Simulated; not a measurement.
# States layer by layer in 1T-IrSe₂ under WSi₂P₄

The density of states of 1T-IrSe₂ under WSi₂P₄, projected onto the atoms of each layer (PBE-D3(BJ), 18 × 18 k-points in the plane). Symbols along the top name the layers, the dashed line is the Fermi level. The brightest or darkest 1 % of values share one colour.

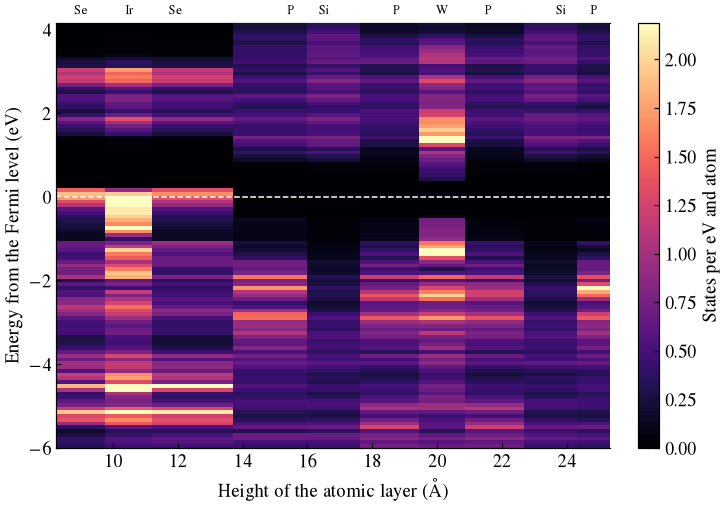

Within 1 eV of the Fermi level the Ir layer at 10.5 Å has the most states, 1.16 per eV and atom, and several layers, among them the P one at 21.6 Å, the fewest, 0.03. Only some of the empty bands were computed, so the map stops below the last of them and may lack states near its top. Spin–orbit coupling is left out. Both sheets share one cell in the plane, so at least one of them is strained.

Cost of the run (SCF, bands and DOS, PBE-D3(BJ), Si2P4IrWSe2, 10 atoms, k-mesh 18×18×1, cutoff 420 eV): 57 s of wall time on 4 threads of Intel Xeon Platinum 8488C (Sapphire Rapids), shared host.
